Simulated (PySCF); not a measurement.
**What a change does: NMR shielding calculation on C$_{3}$H$_{2}$F$_{6}$O**

System: C$_{3}$H$_{2}$F$_{6}$O, SMILES OC(C(F)(F)F)C(F)(F)F.
Method of run A: GIAO PBE0/pcSseg-1 NMR shielding, non-relativistic, IEF-PCM dimethylsulfoxide (PySCF 2.14.0).

The geometry comes from this level: PBE0-D3(BJ)/def2-SVP. Text and figures count atoms from 1; the logs count them from 0 in places.

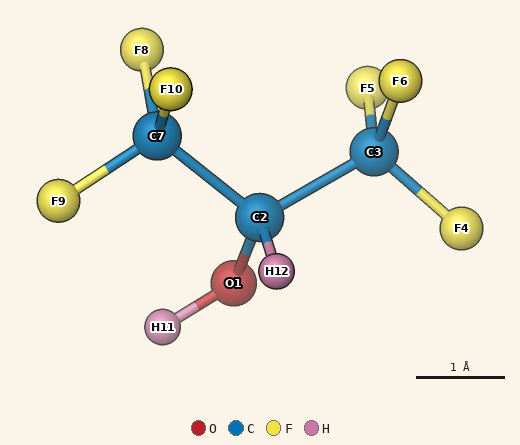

Figure 1. The structure as given in the input (ball-and-stick view, seen at a tilt; atoms are numbered from 1 in the order of the input).

The input, run A:
```
{"job": {"xc": "PBE0", "basis": "pcSseg-1", "solvent": "dimethylsulfoxide", "kind": "nmr", "pop": false}, "charge": 0, "multiplicity": 1}
O     -0.028205     0.874431    -1.372505
C     -0.045869     0.439823    -0.059670
C     -0.781914    -0.898630    -0.040271
F     -2.050621    -0.716340    -0.393009
F     -0.242079    -1.776808    -0.872057
F     -0.763786    -1.414300     1.189265
C      1.374078     0.359582     0.509795
F      2.095996    -0.610124    -0.031959
F      1.988932     1.523721     0.244181
F      1.363883     0.196820     1.827523
H      0.414485     1.729976    -1.406496
H     -0.609368     1.106676     0.622032
```

The first line tells a small driver script what to run in PySCF; the rest is the geometry in Å.

Launched with:
```bash
OMP_NUM_THREADS=1 python <driver script> task.json out
```

Hardware: 1 CPU thread, shared host.

Output (run A):
```
coarse grid: 12104 points
cycle   1  E = -788.6084144193  dE =  1.917e+00  |g| = 1.308e+00  |ddm| = 3.046e+00
cycle   2  E = -788.2890170245  dE =  3.194e-01  |g| = 1.975e+00  |ddm| = 1.643e+00
cycle   3  E = -788.8896088301  dE = -6.006e-01  |g| = 7.073e-02  |ddm| = 1.050e+00
cycle   4  E = -788.8901965644  dE = -5.877e-04  |g| = 4.435e-02  |ddm| = 6.972e-02
cycle   5  E = -788.8905658579  dE = -3.693e-04  |g| = 8.262e-03  |ddm| = 3.022e-02
cycle   6  E = -788.8905745700  dE = -8.712e-06  |g| = 2.911e-03  |ddm| = 5.094e-03
final grid: 125200 points
cycle   7  E = -788.9958846963  dE = -5.922e-05  |g| = 9.779e-03  |ddm| = 2.380e-02
cycle   8  E = -788.9958682398  dE =  1.646e-05  |g| = 1.427e-02  |ddm| = 1.335e-02
cycle   9  E = -788.9959006344  dE = -3.239e-05  |g| = 3.793e-04  |ddm| = 7.671e-03
cycle  10  E = -788.9959006561  dE = -2.164e-08  |g| = 1.622e-04  |ddm| = 3.995e-04
cycle  11  E = -788.9959006604  dE = -4.325e-09  |g| = 4.191e-05  |ddm| = 1.191e-04
cycle  12  E = -788.9959006606  dE = -2.128e-10  |g| = 1.428e-05  |ddm| = 2.622e-05
converged SCF energy = -788.9959006606

GIAO shielding tensors (ppm)
atom      isotropic    diamagn.    paramagn.     s11        s22        s33       span
  0 O      316.836     388.066     -71.230    278.857    309.366    362.285     83.428
  1 C      111.804     246.206    -134.402    100.121    108.984    126.307     26.186
  2 C       57.323     240.267    -182.944     52.409     57.312     62.250      9.841
  3 F      260.339     471.435    -211.096    180.897    255.455    344.665    163.768
  4 F      274.754     472.615    -197.861    198.086    284.863    341.313    143.227
  5 F      264.581     473.229    -208.648    186.661    268.879    338.202    151.540
  6 C       56.547     242.974    -186.426     52.489     56.412     60.740      8.251
  7 F      276.873     473.055    -196.182    202.777    285.312    342.531    139.753
  8 F      264.399     471.913    -207.514    178.825    263.450    350.921    172.096
  9 F      263.427     472.713    -209.286    185.731    270.853    333.698    147.967
 10 H       28.839      30.102      -1.263     18.407     25.849     42.262     23.855
 11 H       26.775      28.829      -2.054     24.746     25.716     29.862      5.116
```

Run B used a changed input.

The two runs side by side:

| quantity | run A | run B |
| --- | --- | --- |
| outcome | converged | converged |
| total energy (hartree) | −788.995901 | −788.992974 |
| HOMO (eV) | −9.08 | −9.17 |
| LUMO (eV) | 1.42 | 1.25 |
| dipole moment (D) | 3.05 | 2.86 |
| shielding of O1 (ppm) | 316.8 | 314.7 |
| shielding of F4 (ppm) | 260.3 | 259.5 |
| shielding of F5 (ppm) | 274.8 | 273.5 |
| shielding of F6 (ppm) | 264.6 | 264.0 |
| shielding of F8 (ppm) | 276.9 | 275.8 |
| shielding of F9 (ppm) | 264.4 | 265.0 |
| shielding of F10 (ppm) | 263.4 | 262.9 |
| SCF iterations | 12 | 12 |
| basis functions | 180 | 180 |
| wall time (shared host) | 17 s | 17 s |

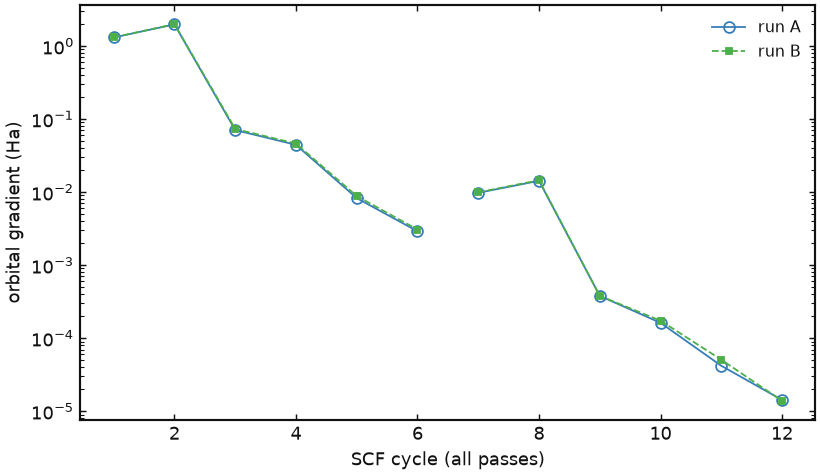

Figure 2. Convergence of the two runs: orbital gradient against the SCF cycle. A break in a curve parts two SCF passes (coarse and final grid). Run A takes 12 cycles in all, and run B takes 12.

Which change of the input explains these differences?

The change (lines with − go, lines with + come):
```diff
-"solvent": "dimethylsulfoxide"
+"solvent": "chloroform"
```

The total energy of run B is 1.8 kcal/mol higher: the change of the electrostatic solvation energy at this fixed geometry, without cavity or dispersion terms. The HOMO goes from −9.08 to −9.17 eV. The LUMO goes from 1.42 to 1.25 eV. The dipole moment goes from 3.05 to 2.86 D. Of all shieldings, the largest change is that of O1, by −2.1 ppm. The number of SCF iterations is the same.

Output (run B):
```
coarse grid: 12104 points
cycle   1  E = -788.6031476251  dE =  1.923e+00  |g| = 1.313e+00  |ddm| = 3.046e+00
cycle   2  E = -788.2737270610  dE =  3.294e-01  |g| = 1.995e+00  |ddm| = 1.675e+00
cycle   3  E = -788.8865941098  dE = -6.129e-01  |g| = 7.318e-02  |ddm| = 1.075e+00
cycle   4  E = -788.8872252731  dE = -6.312e-04  |g| = 4.615e-02  |ddm| = 7.309e-02
cycle   5  E = -788.8876224120  dE = -3.971e-04  |g| = 8.824e-03  |ddm| = 3.123e-02
cycle   6  E = -788.8876322185  dE = -9.807e-06  |g| = 3.074e-03  |ddm| = 5.561e-03
final grid: 125200 points
cycle   7  E = -788.9929579560  dE = -5.896e-05  |g| = 9.911e-03  |ddm| = 2.391e-02
cycle   8  E = -788.9929405741  dE =  1.738e-05  |g| = 1.455e-02  |ddm| = 1.370e-02
cycle   9  E = -788.9929742407  dE = -3.367e-05  |g| = 3.793e-04  |ddm| = 7.973e-03
cycle  10  E = -788.9929742618  dE = -2.112e-08  |g| = 1.736e-04  |ddm| = 4.017e-04
cycle  11  E = -788.9929742667  dE = -4.954e-09  |g| = 5.075e-05  |ddm| = 1.280e-04
cycle  12  E = -788.9929742671  dE = -3.199e-10  |g| = 1.389e-05  |ddm| = 3.006e-05
converged SCF energy = -788.9929742671

GIAO shielding tensors (ppm)
atom      isotropic    diamagn.    paramagn.     s11        s22        s33       span
  0 O      314.708     387.570     -72.862    276.792    306.692    360.639     83.847
  1 C      111.697     246.285    -134.588    100.062    108.928    126.102     26.040
  2 C       57.488     240.040    -182.552     52.094     57.717     62.652     10.559
  3 F      259.459     471.358    -211.899    180.267    254.123    343.986    163.719
  4 F      273.471     472.441    -198.971    197.014    283.179    340.219    143.205
  5 F      264.022     473.168    -209.146    186.436    267.871    337.759    151.324
  6 C       56.644     242.954    -186.310     52.394     56.655     60.883      8.489
  7 F      275.781     472.893    -197.112    201.551    284.208    341.585    140.035
  8 F      264.999     471.956    -206.958    179.723    263.984    351.289    171.565
  9 F      262.910     472.650    -209.740    185.251    270.258    333.222    147.970
 10 H       29.122      30.271      -1.149     18.770     26.260     42.335     23.566
 11 H       26.952      29.064      -2.112     24.933     25.944     29.981      5.048
```

Hardware for the timed runs behind this: one thread of Intel Xeon 6975P-C. The machines were shared with other jobs.
